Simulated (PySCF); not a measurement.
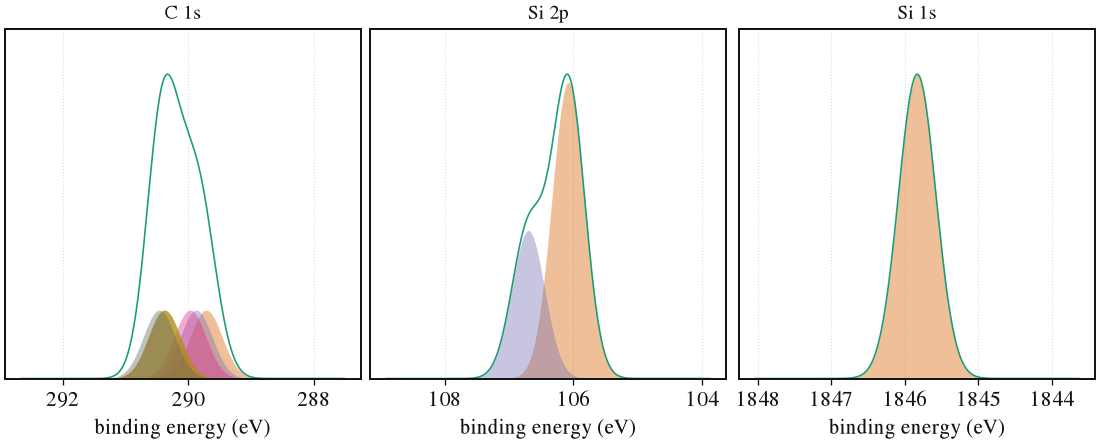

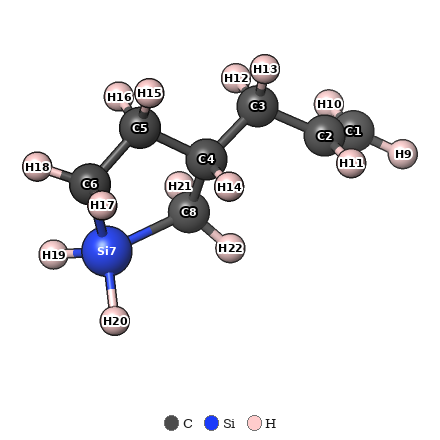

Simulated XPS of C₇H₁₄Si, SMILES C=CC[C@H]1CC[SiH2]C1. Vertical core-electron binding energies by ΔSCF (SCAN, pcX-2 on the ionised atom, pcseg-1 elsewhere, spin-free X2C; PySCF, at a PBE0-D3(BJ)/def2-SVP geometry (no frequency check)), gas phase, against the vacuum level. One atom of each kind was ionised; within a panel, areas follow the number of like atoms and 2j + 1 (2p levels are split by first-order spin-orbit coupling, an approximation), each panel is scaled alone, Gaussians of 0.6 eV full width. Only the regions named are shown. Lines closer than the width merge in the curve.

> Which atoms give which peak?

```tsv
level	atoms	binding energy (eV)
C 1s	C3	290.5
C 1s	C4	290.4
C 1s	C2	290.4
C 1s	C5	290.4
C 1s	C1	290.0
C 1s	C6	289.9
C 1s	C8	289.7
Si 2p1/2	Si7	106.7
Si 2p3/2	Si7	106.1
Si 1s	Si7	1845.8
```

> How large is the chemical shift across the C 1s region?

0.7 eV, from C8 at 289.7 eV to C3 at 290.5 eV.

Caveats: one conformer of a flexible molecule.

The PySCF run behind this (22 atoms in its input) took 3.7 min on one thread of Arm Neoverse V1, with a peak memory of 0.68 GiB. The host was shared with other jobs, which can slow a run.
